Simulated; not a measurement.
# The band structure of alpha-In₂Se₃ ferroelectric layer monolayer

Alpha-In₂Se₃ ferroelectric layer monolayer, a = 4.044 Å in the plane. These bands were taken from a PBE calculation by the program (a plane-wave cutoff of 420 eV and 12 × 12 × 1 k-points). Zero is the top of the valence band.

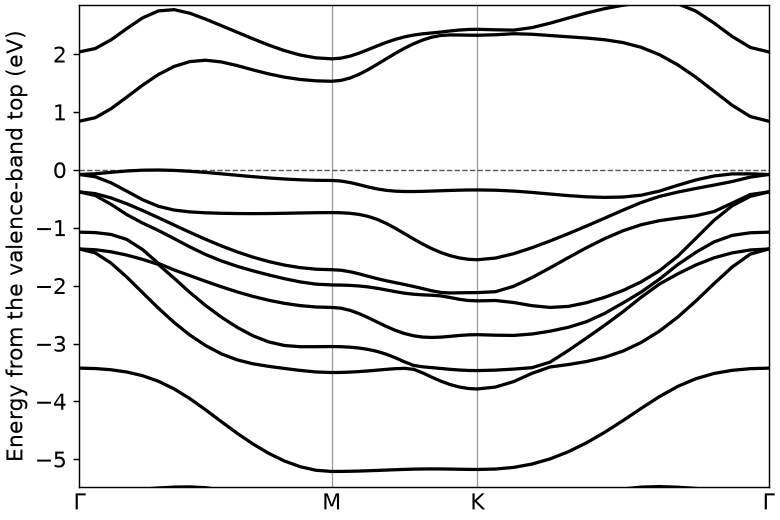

## Questions

1. Where on the path is the highest filled state?
2. Where is the bottom of the conduction band?
3. Is the gap on this path direct, and how large is it?

## Answers

1. Between Γ and M (about 31 % of the way from Γ).
2. At Γ.
3. Indirect, 0.84 eV; the smallest vertical gap is 0.92 eV.

Spin–orbit coupling is left out.

Measured cost: 45 s on 2 threads of Arm Neoverse V1, shared host (SCF, bands and DOS, PBE-D3(BJ), In2Se3, 5 atoms, k-mesh 12×12×1, cutoff 420 eV).
